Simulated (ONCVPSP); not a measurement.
# How the scale of all radii shapes an ONCV potential for In

Aim: generate and test one potential in full, then change the scale of all radii and see what happens to hardness, ghosts and transferability.

The numbers are computed with ONCVPSP 4.0.1 (Wu-Cohen, fully relativistic, spin-unpolarised reference atom).

2 further runs of the same task are left out: 2 that didn't finish.

### 1 Starting point

The settings as typed:

| Quantity | Value |
| --- | --- |
| element | indium (In, Z = 49) |
| type | optimised norm-conserving Vanderbilt (ONCV) |
| frozen core | [Kr] |
| valence charge | 13 |
| reference configuration | 4d10 5s1.5 5p1.5 |
| partial waves | 5s: rc 1.70 bohr, ncon 3, nbas 6, qcut 3.1 1/bohr, 2 projectors, debl 1.8 Ha; 5p: rc 2.14 bohr, ncon 5, nbas 10, qcut 3.6 1/bohr, 2 projectors, debl 1.2 Ha; 4d: rc 1.24 bohr, ncon 4, nbas 9, qcut 9.6 1/bohr, 2 projectors, debl 0.5 Ha |
| local potential | polynomial inside 0.76 bohr (lpopt 5, dvloc0 4 Ha) |
| core correction | polynomial model core, fcfact 0.4 |

An earlier all-electron run gives the scale for the radii.

All-electron outer shells of the reference configuration (Wu-Cohen, scalar-relativistic, ld1.x):

```tsv
shell	level (eV)	outermost node (bohr)	outermost maximum (bohr)
4s	-120.40	0.41	0.77
4p	-78.90	0.42	0.82
4d	-19.40	0.40	0.94
5s	-8.79	1.02	2.13
5p	-2.88	1.14	2.81
```

### 2 The first potential

The input, In.dat:

```
# ATOM AND REFERENCE CONFIGURATION
# atsym  z   nc   nv     iexc    psfile
  In 49.00    8    3  -118130      upf
#
#   n    l    f
    1    0    2.00
    2    0    2.00
    2    1    6.00
    3    0    2.00
    3    1    6.00
    3    2   10.00
    4    0    2.00
    4    1    6.00
    4    2   10.00
    5    0    1.50
    5    1    1.50
#
# PSEUDOPOTENTIAL AND OPTIMIZATION
# lmax
    2
#
#   l,   rc,      ep,       ncon, nbas, qcut
    0    1.70    0.00    3    6    3.10
    1    2.14    0.00    5   10    3.60
    2    1.24    0.00    4    9    9.60
#
# LOCAL POTENTIAL
# lloc, lpopt,  rc(5),   dvloc0
    4    5    0.76    4.00
#
# VANDERBILT-KLEINMAN-BYLANDER PROJECTORs
# l, nproj, debl
    0    2    1.80
    1    2    1.20
    2    2    0.50
#
# MODEL CORE CHARGE
# icmod, fcfact, rcfact
    1    0.40    0.00
#
# LOG DERIVATIVE ANALYSIS
# epsh1, epsh2, depsh
   -2.00    5.00    0.02
#
# OUTPUT GRID
# rlmax, drl
    6.00    0.01
#
# TEST CONFIGURATIONS
# ncnf
    4
# nvcnf
#   n    l    f
    3
    4    2   10.00
    5    0    2.00
    5    1    1.00
#
    3
    4    2   10.00
    5    0    2.00
    5    1    0.00
#
    3
    4    2   10.00
    5    0    1.00
    5    1    0.00
#
    3
    4    2    9.00
    5    0    2.00
    5    1    1.00
#
```

Started as:

```sh
oncvpspr.x < In.dat > In.out
```

What the program wrote to In.out (without the consistency checks and plot data):

```text
ONCVPSP  (Optimized Norm-Conservinng Vanderbilt PSeudopotential)
relativistic version 4.0.1

#   n    l    f        energy (Ha)
    1    0    2.00    -1.0191986D+03
    2    0    2.00    -1.5258397D+02
    2    1    6.00    -1.3457179D+02    -1.4232248D+02
    3    0    2.00    -2.8973161D+01
    3    1    6.00    -2.3429601D+01    -2.4829260D+01
    3    2   10.00    -1.5802877D+01    -1.6089641D+01
    4    0    2.00    -4.4215838D+00
    4    1    6.00    -2.8218020D+00    -3.0672855D+00
    4    2   10.00    -6.9979793D-01    -7.3154668D-01
    5    0    1.50    -3.2267392D-01
    5    1    1.50    -1.0208110D-01    -1.1429984D-01

Reference configufation results
  iterations    24
  all-electron total energy (Ha)   -5.88237416D+03

Begin loop to  construct optimized pseudo wave functions
and semi-local pseudopoentials for all angular momenta

   Wellstate for l =  0  n =  6 kap= -1
     eigenvalue =   1.4773
     asymptotic potential =   1.9773
     half-point radius =  3.0182

Calculating optimized projector #   1

 for l=   0

    Fraction of norm inside rc  0.154068
    Optimizing pswf for qcut=   3.10 a_B^-1,  ecut=   4.81 Ha
    Residual kinetic energy error=  1.94D-03 Ha

    Energy error per electron        Cutoff
         Ha          eV             Ha
         0.01000     0.27211        3.41
         0.00100     0.02721        8.13
         0.00010     0.00272       33.32
         0.00001     0.00027       74.63

Calculating optimized projector #   2

 for l=   0

    Fraction of norm inside rc  0.170003
    Optimizing pswf for qcut=   3.10 a_B^-1,  ecut=   4.81 Ha
    Residual kinetic energy error=  7.11D-02 Ha

    Energy error per electron        Cutoff
         Ha          eV             Ha
         0.01000     0.27211       23.92
         0.00100     0.02721       54.13
         0.00010     0.00272       62.98
         0.00001     0.00027       83.99

   Wellstate for l =  1  n =  6 kap= -2
     eigenvalue =   1.0979
     asymptotic potential =   1.5979
     half-point radius =  3.9152

Calculating optimized projector #   1

 for l=   1

    Fraction of norm inside rc  0.131275
    Optimizing pswf for qcut=   3.61 a_B^-1,  ecut=   6.51 Ha
    Residual kinetic energy error=  3.51D-04 Ha

    Energy error per electron        Cutoff
         Ha          eV             Ha
         0.01000     0.27211        0.98
         0.00100     0.02721        4.10
         0.00010     0.00272       46.79
         0.00001     0.00027       72.52

Calculating optimized projector #   2

 for l=   1

    Fraction of norm inside rc  0.236390
    Optimizing pswf for qcut=   3.61 a_B^-1,  ecut=   6.51 Ha
    Residual kinetic energy error=  2.57D-02 Ha

    Energy error per electron        Cutoff
         Ha          eV             Ha
         0.01000     0.27211       14.28
         0.00100     0.02721       80.51
         0.00010     0.00272       92.88
         0.00001     0.00027      101.75

   Wellstate for l =  1  n =  6 kap=  1
     eigenvalue =   1.0857

Calculating optimized projector #   1

 for l=   1

    Fraction of norm inside rc  0.156704
    Optimizing pswf for qcut=   3.61 a_B^-1,  ecut=   6.51 Ha
    Residual kinetic energy error=  1.61D-04 Ha

    Energy error per electron        Cutoff
         Ha          eV             Ha
         0.01000     0.27211        1.11
         0.00100     0.02721        4.54
         0.00010     0.00272       11.63
         0.00001     0.00027       67.38

Calculating optimized projector #   2

 for l=   1

    Fraction of norm inside rc  0.243449
    Optimizing pswf for qcut=   3.61 a_B^-1,  ecut=   6.51 Ha
    Residual kinetic energy error=  1.34D-02 Ha

    Energy error per electron        Cutoff
         Ha          eV             Ha
         0.01000     0.27211       10.15
         0.00100     0.02721       77.27
         0.00010     0.00272       91.80
         0.00001     0.00027      100.17

WARNING wellstate: negative energy specified for n= 5 l=  2
WARNING scattering state with energy  0.25000000
WARNING will be used for the first projector

   Wellstate for l =  2  n =  5 kap= -3
     eigenvalue =   0.2500
     asymptotic potential =   0.7500
     half-point radius =  6.4806

Calculating optimized projector #   1

 for l=   2

    Fraction of norm inside rc  0.617607
    Optimizing pswf for qcut=   9.61 a_B^-1,  ecut=  46.20 Ha
    Residual kinetic energy error=  5.19D-05 Ha

    Energy error per electron        Cutoff
         Ha          eV             Ha
         0.01000     0.27211       30.56
         0.00100     0.02721       38.02
         0.00010     0.00272       44.27
         0.00001     0.00027      113.76

Calculating optimized projector #   2

 for l=   2

    Fraction of norm inside rc  0.035780
    Optimizing pswf for qcut=   9.61 a_B^-1,  ecut=  46.20 Ha
    Residual kinetic energy error=  5.66D-06 Ha

    Energy error per electron        Cutoff
         Ha          eV             Ha
         0.01000     0.27211       21.21
         0.00100     0.02721       30.73
         0.00010     0.00272       38.46
         0.00001     0.00027       44.72

   Wellstate for l =  2  n =  5 kap=  2
     eigenvalue =  -0.2315

Calculating optimized projector #   1

 for l=   2

    Fraction of norm inside rc  0.630274
    Optimizing pswf for qcut=   9.61 a_B^-1,  ecut=  46.20 Ha
    Residual kinetic energy error=  6.17D-05 Ha

    Energy error per electron        Cutoff
         Ha          eV             Ha
         0.01000     0.27211       31.02
         0.00100     0.02721       38.42
         0.00010     0.00272       44.71
         0.00001     0.00027      126.29

Calculating optimized projector #   2

 for l=   2

    Fraction of norm inside rc  0.034652
    Optimizing pswf for qcut=   9.61 a_B^-1,  ecut=  46.20 Ha
    Residual kinetic energy error=  6.50D-06 Ha

    Energy error per electron        Cutoff
         Ha          eV             Ha
         0.01000     0.27211       21.48
         0.00100     0.02721       31.07
         0.00010     0.00272       38.80
         0.00001     0.00027       45.07

Construct Vanderbilt / Kleinmman-Bylander projectors

B matrix Hermiticity error, ll=  0  kap= -1
   1   2    1.2665D-04

  Orthonormal projector coefficients  2.5390E+01  3.5788E+00

B matrix Hermiticity error, ll=  1  kap= -2
   1   2    5.3138D-05

  Orthonormal projector coefficients  1.9187E+01  2.8346E+00

B matrix Hermiticity error, ll=  1  kap=  1
   1   2    5.6637D-05

  Orthonormal projector coefficients  1.4530E+01  2.5194E+00

B matrix Hermiticity error, ll=  2  kap= -3
   1   2    7.9407D-05

  Orthonormal projector coefficients  7.6975E+00  1.5401E+00

B matrix Hermiticity error, ll=  2  kap=  2
   1   2    8.2169D-05

  Orthonormal projector coefficients  7.8467E+00  1.7106E+00

 Orthonormal scalar projector coefficients, l =  1
  1.7586E+01  2.7487E+00  2.5611E-02  3.9343E-03

 Orthonormal spin-orbit projector coefficients, l =  1
  3.5767E+00 -2.6595E-01  1.4548E-01 -1.4079E-01

 Orthonormal scalar projector coefficients, l =  2
  7.7536E+00  1.6107E+00  1.0427E-03  1.4540E-04

 Orthonormal spin-orbit projector coefficients, l =  2
 -1.9084E-01  6.0951E-02  9.5549E-03 -7.5713E-03

Model core correction analysis
  based on d2Exc/dn_idn_j

d2excae - all-electron derivatives

   -1.713864D-02   -3.951762D-03   -1.344834D-03
   -4.341874D-03   -5.631431D-03   -2.044478D-03
   -1.626915D-03   -2.360753D-03   -8.959623D-04

d2excps - pseudofunction derivatives with no core correction

   -3.332418D-02   -6.058457D-03   -1.939748D-03
   -6.727008D-03   -7.880786D-03   -2.800528D-03
   -2.423089D-03   -3.342857D-03   -1.215968D-03

rms 2nd derivative error    5.575586E-03

Polynomial model core charge

d2excps - pseudofunction derivatives with core correction

   -2.237182D-02   -5.168324D-03   -1.669273D-03
   -5.828149D-03   -7.341559D-03   -2.610576D-03
   -2.146356D-03   -3.145804D-03   -1.143842D-03

rms 2nd derivative error    1.982508E-03

Pseudoatom total energy  -57.251538

Diagnostic tests using Vanderbilt-Kleinman-Bylander pseudopotentials
  relativistic with J = L +/- 1/2 projectors

   l  kap   rcore       rmatch      e in        delta e    norm test   slope test

   0  -1   1.7010425   1.7526899  -0.3226739  -0.0000485   0.9999198   1.0002774
   0  -1   1.7010425   1.7526899   1.4773261  -0.0000014   1.0002490   1.0002490

   1  -2   2.1480106   2.2132289  -0.1020811   0.0000001   1.0000177   1.0000117
   1   1   2.1480106   2.2132289  -0.1142998   0.0000027   1.0000248   1.0000234
   1  -2   2.1480106   2.2132289   1.0979189   0.0000057   1.0001492   1.0001492
   1   1   2.1480106   2.2132289   1.0706421   0.0000050   1.0001502   1.0001502

   2  -3   1.2462931   1.2841332  -0.6997979  -0.0000147   1.0001465   1.0002163
   2   2   1.2462931   1.2841332  -0.7315467   0.0000324   1.0001603   1.0001454
   2  -3   1.2462931   1.2841332   0.2500000   0.0000212   1.0003086   1.0003086
   2   2   1.2462931   1.2841332   0.2476611   0.0000273   1.0003155   1.0003155

Diagnostic tests using Vanderbilt-Kleinman-Bylander pseudopotentials
  relativistic with scalar and spin-orbit non-local projectors

   l  kap   rcore       rmatch      e in        delta e    norm test   slope test

   0  -1   1.7010425   1.7526899  -0.3226739  -0.0000485   0.9999198   1.0002774
   0  -1   1.7010425   1.7526899   1.4773261  -0.0000014   1.0002490   1.0002490

   1  -2   2.1480106   2.2132289  -0.1020811  -0.0000739   0.9996191   1.0008974
   1   1   2.1480106   2.2132289  -0.1142998  -0.0000889   0.9996281   1.0013298
   1  -2   2.1480106   2.2132289   1.0979189  -0.0004004   1.0000404   1.0000404
   1   1   2.1480106   2.2132289   1.0706421  -0.0004365   1.0000478   1.0000478

   2  -3   1.2462931   1.2841332  -0.6997979  -0.0003339   1.0001464   0.9998003
   2   2   1.2462931   1.2841332  -0.7315467  -0.0002920   1.0001632   0.9997528
   2  -3   1.2462931   1.2841332   0.2500000  -0.0004719   1.0002991   1.0002991
   2   2   1.2462931   1.2841332   0.2476611  -0.0004615   1.0003038   1.0003038

Ghost test for J = L + 1/2

 Testing for bound ghosts
   n   l    E NL Schr. Eq   E Basis Diag.   E Cutoff

       0                       -6.397452     63.99  WARNING - GHOST(-)
   1   0       -0.322722       -0.303276     63.99

       1                       -3.147348    107.81  WARNING - GHOST(-)
   2   1       -0.102081       -0.080867    107.81

   3   2       -0.699813       -0.696049    285.28

 Testing for highly-localized positive-energy ghosts
       l    <radius>/rc     E Basis Diag.   E Cutoff

       0        0.439405        2.391985     63.99  WARNING - GHOST(+)

Ghost test for J = L - 1/2

 Testing for bound ghosts
   n   l    E NL Schr. Eq   E Basis Diag.   E Cutoff

       0                       -6.397452     63.99  WARNING - GHOST(-)
   1   0       -0.322722       -0.303276     63.99

       1                       -3.564555    107.81  WARNING - GHOST(-)
   2   1       -0.114297       -0.096587    107.81

   3   2       -0.731514       -0.728183    285.28

 Testing for highly-localized positive-energy ghosts
       l    <radius>/rc     E Basis Diag.   E Cutoff

       0        0.439405        2.391985     63.99  WARNING - GHOST(+)

Test configuration 0

   n   l kap    f        eae           eps        diff
   1   0  -1  2.0000-1019.19860834
   2   0  -1  2.0000 -152.58396587
   2   1  -2  4.0000 -134.57178720
   2   1   1  2.0000 -142.32247797
   3   0  -1  2.0000  -28.97316096
   3   1  -2  4.0000  -23.42960067
   3   1   1  2.0000  -24.82925960
   3   2  -3  6.0000  -15.80287745
   3   2   2  4.0000  -16.08964135
   4   0  -1  2.0000   -4.42158383
   4   1  -2  4.0000   -2.82180203
   4   1   1  2.0000   -3.06728550
   4   2  -3  6.0000   -0.69979793   -0.69981267   -1.47E-05
   4   2   2  4.0000   -0.73154668   -0.73151426    3.24E-05
   5   0  -1  1.5000   -0.32267392   -0.32272239   -4.85E-05
   5   1  -2  1.0000   -0.10208110   -0.10208100    9.97E-08
   5   1   1  0.5000   -0.11429984   -0.11429718    2.66E-06

    Total energies and differences
      AE_ref= -5.88237416E+03  AE_tst= -5.88237416E+03  dif=  0.00E+00
      PS_ref= -5.72515385E+01  PS_tst= -5.72515385E+01  dif= -7.11E-15
      PSP excitation error=  7.11E-15

Test configuration 1

   n   l kap    f        eae           eps        diff
   1   0  -1  2.0000-1019.16696666
   2   0  -1  2.0000 -152.55319347
   2   1  -2  4.0000 -134.54102877
   2   1   1  2.0000 -142.29170614
   3   0  -1  2.0000  -28.94202338
   3   1  -2  4.0000  -23.39847266
   3   1   1  2.0000  -24.79813649
   3   2  -3  6.0000  -15.77181938
   3   2   2  4.0000  -16.05858728
   4   0  -1  2.0000   -4.39006533
   4   1  -2  4.0000   -2.79029063
   4   1   1  2.0000   -3.03577466
   4   2  -3  6.0000   -0.66948116   -0.66950713   -2.60E-05
   4   2   2  4.0000   -0.70113770   -0.70112482    1.29E-05
   5   0  -1  2.0000   -0.30380325   -0.30378028    2.30E-05
   5   1  -2  0.6667   -0.08838449   -0.08838517   -6.71E-07
   5   1   1  0.3333   -0.09988447   -0.09987575    8.72E-06

    Total energies and differences
      AE_ref= -5.88237416E+03  AE_tst= -5.88248120E+03  dif= -1.07E-01
      PS_ref= -5.72515385E+01  PS_tst= -5.73585916E+01  dif= -1.07E-01
      PSP excitation error=  7.19E-06

Test configuration 2

   n   l kap    f        eae           eps        diff
   1   0  -1  2.0000-1019.44531901
   2   0  -1  2.0000 -152.83004785
   2   1  -2  4.0000 -134.81804956
   2   1   1  2.0000 -142.56878467
   3   0  -1  2.0000  -29.21865992
   3   1  -2  4.0000  -23.67511991
   3   1   1  2.0000  -25.07479165
   3   2  -3  6.0000  -16.04839627
   3   2   2  4.0000  -16.33516566
   4   0  -1  2.0000   -4.66673112
   4   1  -2  4.0000   -3.06713979
   4   1   1  2.0000   -3.31256538
   4   2  -3  6.0000   -0.94562291   -0.94440059    1.22E-03
   4   2   2  4.0000   -0.97737689   -0.97607704    1.30E-03
   5   0  -1  2.0000   -0.55153677   -0.55162981   -9.30E-05
   5   1  -2  0.0000   -0.30416252   -0.30416252    0.00E+00
   5   1   1  0.0000   -0.32044670   -0.32044670    0.00E+00

    Total energies and differences
      AE_ref= -5.88237416E+03  AE_tst= -5.88228414E+03  dif=  9.00E-02
      PS_ref= -5.72515385E+01  PS_tst= -5.71614969E+01  dif=  9.00E-02
      PSP excitation error= -2.29E-05

Test configuration 3

   n   l kap    f        eae           eps        diff
   1   0  -1  2.0000-1019.83959483
   2   0  -1  2.0000 -153.21921449
   2   1  -2  4.0000 -135.20746909
   2   1   1  2.0000 -142.95834521
   3   0  -1  2.0000  -29.60820049
   3   1  -2  4.0000  -24.06464732
   3   1   1  2.0000  -25.46433364
   3   2  -3  6.0000  -16.43764199
   3   2   2  4.0000  -16.72440742
   4   0  -1  2.0000   -5.05650469
   4   1  -2  4.0000   -3.45692062
   4   1   1  2.0000   -3.70234599
   4   2  -3  6.0000   -1.33028242   -1.32729955    2.98E-03
   4   2   2  4.0000   -1.36245389   -1.35930988    3.14E-03
   5   0  -1  1.0000   -0.87048084   -0.87132875   -8.48E-04
   5   1  -2  0.0000   -0.58564205   -0.58564205    0.00E+00
   5   1   1  0.0000   -0.60767435   -0.60767435    0.00E+00

    Total energies and differences
      AE_ref= -5.88237416E+03  AE_tst= -5.88157495E+03  dif=  7.99E-01
      PS_ref= -5.72515385E+01  PS_tst= -5.64518945E+01  dif=  8.00E-01
      PSP excitation error= -4.37E-04

Test configuration 4

   n   l kap    f        eae           eps        diff
   1   0  -1  2.0000-1019.72523306
   2   0  -1  2.0000 -153.12262929
   2   1  -2  4.0000 -135.10990693
   2   1   1  2.0000 -142.86030510
   3   0  -1  2.0000  -29.50392965
   3   1  -2  4.0000  -23.96029712
   3   1   1  2.0000  -25.36028065
   3   2  -3  6.0000  -16.33524357
   3   2   2  4.0000  -16.62213601
   4   0  -1  2.0000   -4.92428574
   4   1  -2  4.0000   -3.31438438
   4   1   1  2.0000   -3.56347166
   4   2  -3  5.4000   -1.16175350   -1.17290737   -1.12E-02
   4   2   2  3.6000   -1.19544195   -1.20680216   -1.14E-02
   5   0  -1  2.0000   -0.64300007   -0.64170572    1.29E-03
   5   1  -2  0.6667   -0.36755702   -0.36580932    1.75E-03
   5   1   1  0.3333   -0.38767169   -0.38601900    1.65E-03

    Total energies and differences
      AE_ref= -5.88237416E+03  AE_tst= -5.88155975E+03  dif=  8.14E-01
      PS_ref= -5.72515385E+01  PS_tst= -5.64318333E+01  dif=  8.20E-01
      PSP excitation error= -5.29E-03
```

It took 6.2 s on 1 thread, shared host.

The projector energies used in the d channel were -0.700, 0.250 Ha (j = l + 1/2); the program set a typed value aside.

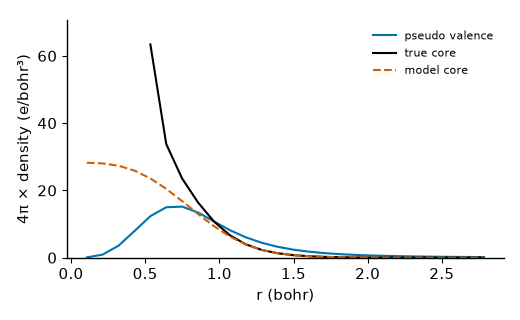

Valence density, true core and model core. The true core is left out near the nucleus, where the program caps it.

### 3 The configuration tests of the same run

Excitation and ionisation energies from 4d10 5s1.5 5p1.5, with the error of the potential.

| valence configuration | charge | ΔE all-electron (eV) | error AE − PS (meV) |
| --- | --- | --- | --- |
| 4d10 5s2 5p1 | 0 | -2.913 | +0.2 |
| 4d10 5s2 5p0 | +1 | 2.450 | -0.6 |
| 4d10 5s1 5p0 | +2 | 21.748 | -12 |
| 4d9 5s2 5p1 | +1 | 22.161 | -144 |

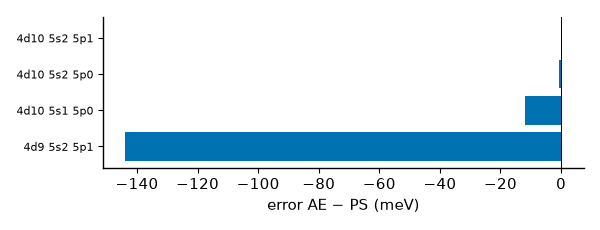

Error of the potential in each test configuration.

### 4 Logarithmic derivatives

Taken from the files of the generation run. The phase is arctan(r·R′/R) of the radial function R, unwrapped, with energies in Ha. A pole is an energy at which the radial function vanishes at the test radius. The pseudo phase is shifted by a multiple of π to meet the all-electron one at the reference energy. Levels narrower than the energy grid can be missing from the poles. The last column is the largest difference on the grid between −0.5 and +0.5 Ha.

| channel | radius (bohr) | reference (Ha) | poles AE | poles PS | window around the reference with phases within 0.05 rad (Ha) | largest difference near zero (rad) |
| --- | --- | --- | --- | --- | --- | --- |
| s | 1.72 | -0.32 | 4.15 | 2.35, 4.80 | below 2.3 | 0.002 |
| p3/2 | 2.17 | -0.10 | 2.31 | 2.25, 4.64 | below 2.9 | 0.001 |
| p1/2 | 2.17 | -0.11 | 2.15 | 2.11, 4.81 | below 3.0 | 0.001 |
| d5/2 | 1.26 | -0.70 | 1.69 | 1.69 | the whole range | 0.000 |
| d3/2 | 1.26 | -0.73 | 1.59 | 1.59 | the whole range | 0.000 |

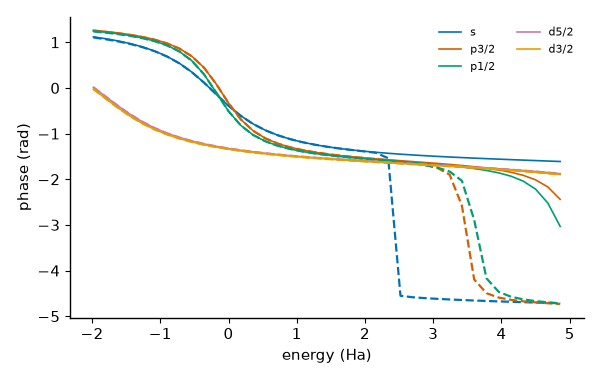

Phases by channel: all-electron solid, pseudo dashed.

### 5 Plane-wave cutoff and ghosts

From the same output: the cutoffs (Ha) at which the residual kinetic energy of the hardest occupied pseudo-wave falls to 1 and 0.1 mHa per electron are 38 Ha and 47 Ha.

The program's own ghost test: GHOST(-) flagged for s at -174.1 eV, p3/2 at -85.6 eV, p1/2 at -97.0 eV; GHOST(+) flagged for s at 65.1 eV.

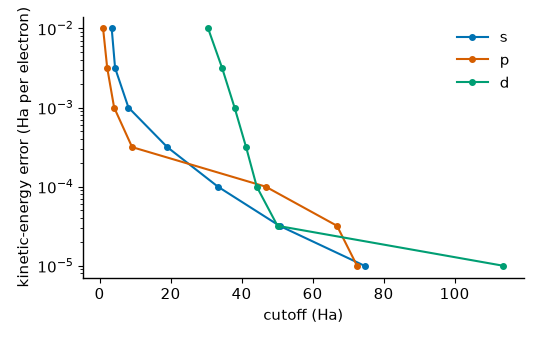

Convergence profile of the first projector's wave in each channel.

[end of part 1 of 2]
